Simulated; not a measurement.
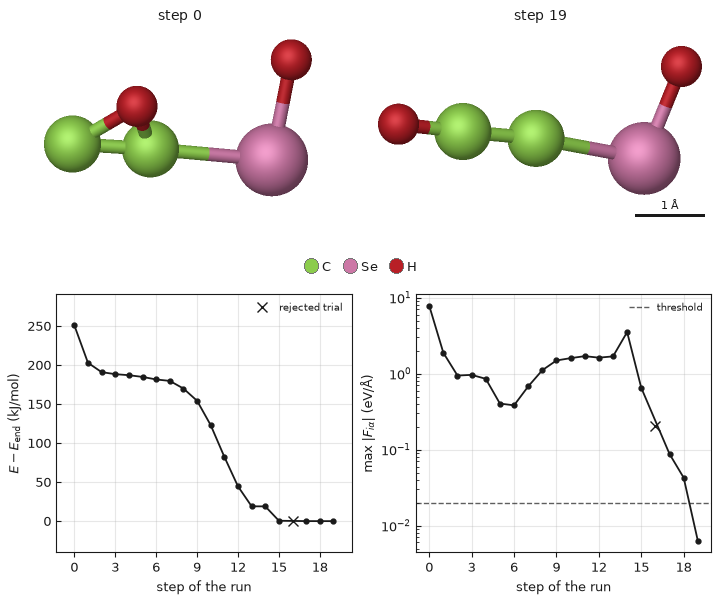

First and last geometry of a relaxation of C2H2Se, with the history of the run. The picture is a ball-and-stick view, seen at a tilt.

The run was meant to prepare an end point of a later path (hydrogen shift) calculation, from a guessed geometry; whether the relaxed structure still is that end point isn't judged here.

All numbers below come from RKS PBE0-D4/def2-mTZVP.

Input
```yaml
crystal:
  periodic: [false, false, false]
  atoms:
    - { symbol: C, position_ang: [-0.8778, -0.9791, 0.0833] }
    - { symbol: C, position_ang: [0.0486, -0.2445, 0.1954] }
    - { symbol: Se, position_ang: [1.5554, 0.8475, 0.3778] }
    - { symbol: H, position_ang: [-0.91761, 0.24479, 0.07236] }
    - { symbol: H, position_ang: [1.035, 1.8341, -0.6563] }
basis:
  gaussian: { orbitals: def2-mTZVP }
hamiltonian:
  xc: pbe0
  dispersion: d4
relax:
  f_tol: 0.02
  max_steps: 50
output:
  orbitals: {}
```

Launched with:
```bash
dft run input.yaml --threads 1 --pin off --max-ram 2048MiB --backend cpu --events-out ev --progress --plain --runs-dir out
```

Question: Read the history and describe the run.

Answer: It converged. The largest move after the best rigid fit is that of H4, 1.48 Å. Largest moves by element: H 1.48 Å, C 0.55 Å, Se 0.31 Å. Near-neighbour distances that change, for instance: C2–H4 1.090 → 2.269 Å, C1–H4 1.225 → 1.065 Å, C2–Se3 1.870 → 1.828 Å, Se3–H5 1.521 → 1.479 Å. Bonds break, among them: C2–H4 (1.09 → 2.27 Å). Among the angles between lasting bonds that change: C2–C1–H4 53.7° → 178.9°, C2–Se3–H5 92.1° → 94.7°, C1–C2–Se3 177.5° → 175.2°. After 18 accepted moves (19 points after the start) the energy has fallen by 251.0 kJ/mol. Largest force component: 7.9 eV/Å at the start, 0.0063 eV/Å at the end. The line search rejected the trial step at point 16 of the run, counted from 0.

Cost: the PBE0-D4/def2-mTZVP relaxation behind this (5 atoms in its input) needed 1.9 min (wall time) on one thread of Intel Xeon at 2.5 GHz (Skylake/Cascade Lake), with a peak memory of 0.16 GiB. The host was shared, and the program was a development build.
